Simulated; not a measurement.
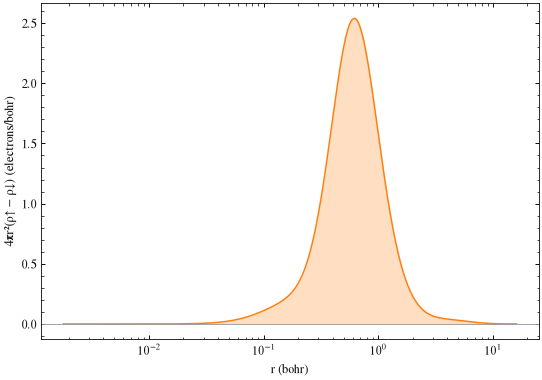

System: atomic nickel (Ni), configuration [Ne] 3s2 3p5.75 3d8 4s2 4p0.25 (3p: 3 up, 2.75 down, 3d: 5 up, 3 down, 4p: 0.25 up, 0 down). All numbers are computed, not measured: scalar-relativistic Kohn-Sham, exchange-only B88, spin-polarised, spherical densities, point nucleus (the in-house radial solver).

The plot shows the radial spin density.

> Describe it and give its main numbers.

The curve integrates to 2.5 unpaired electrons, held by 3p (+0.25), 3d (+2) and 4p (+0.25). Its largest value, 2.54 electrons/bohr, lies near r = 0.62 bohr. Regions of the opposite sign are negligible.

Timing: the run behind this took 0.25 s of wall time on one thread (processor not recorded).
